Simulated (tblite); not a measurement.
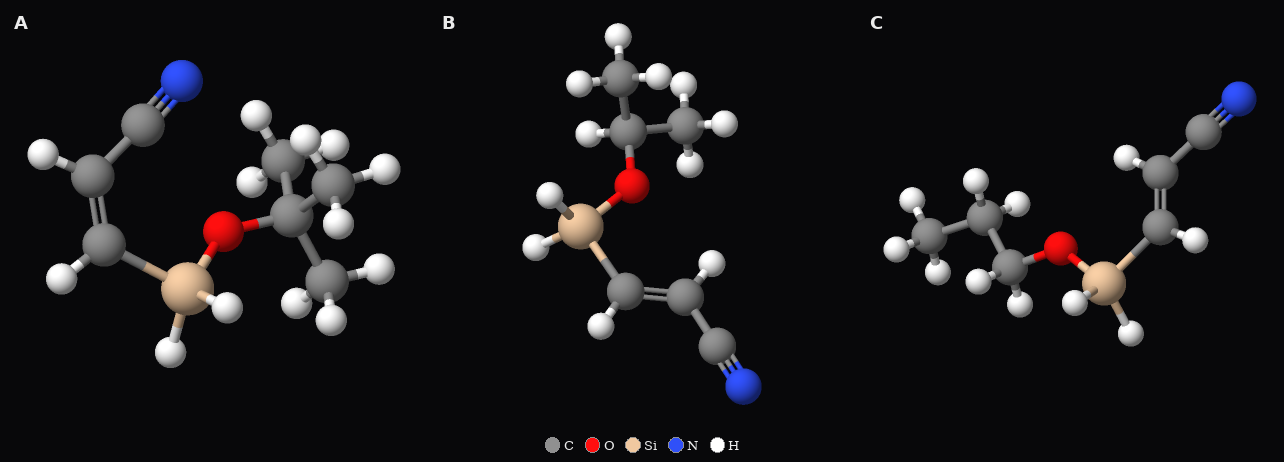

Source: calculation with tblite.

```xyz
23
charge 0, multiplicity 1
C    -0.9889    1.1978   -1.2335
C    -1.1354    0.0131   -0.2793
C    -1.8148    0.4599    1.0166
C    -1.9170   -1.1204   -0.9425
O     0.1514   -0.4349    0.0897
Si    1.3599   -1.2175   -0.6075
C     2.8541   -0.7016    0.4220
C     2.9786    0.4248    1.1258
C     1.9863    1.4202    1.2030
N     1.2278    2.2776    1.2907
H    -1.9639    1.6060   -1.4833
H    -0.4914    0.8815   -2.1469
H    -0.3899    1.9691   -0.7568
H    -1.2199    1.2431    1.4794
H    -2.8121    0.8387    0.8134
H    -1.8849   -0.3769    1.7073
H    -1.4035   -1.4472   -1.8439
H    -1.9963   -1.9663   -0.2640
H    -2.9159   -0.7840   -1.2063
H     1.1840   -2.6701   -0.5034
H     1.6182   -0.8628   -2.0099
H     3.6945   -1.3828    0.4248
H     3.8741    0.6597    1.6943
```

### Which picture belongs to the input above?

A. The file holds C7H13NOSi, `CC(C)(C)O[SiH2]/C=C\C#N`.

Run times: 3 timed runs behind this (inputs of 20 to 23 atoms) took 0.66 to 1.1 s of wall time each, on one thread of Intel Xeon 6975P-C. The hosts were shared with other jobs.
